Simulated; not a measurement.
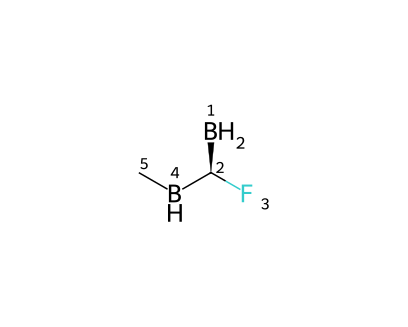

A structural formula, with wedges where it has stereocentres; small numbers name the atoms. The configuration is that of a computed structure (PBE0-D4/def2-TZVP).

**Assign CIP descriptors.**

C2: R.

Run time: the PBE0-D4/def2-TZVP relaxation behind this (12 atoms in its input) needed 34 s (wall time) on 4 threads of Arm Neoverse V1. The host was shared, and the program was a development build.
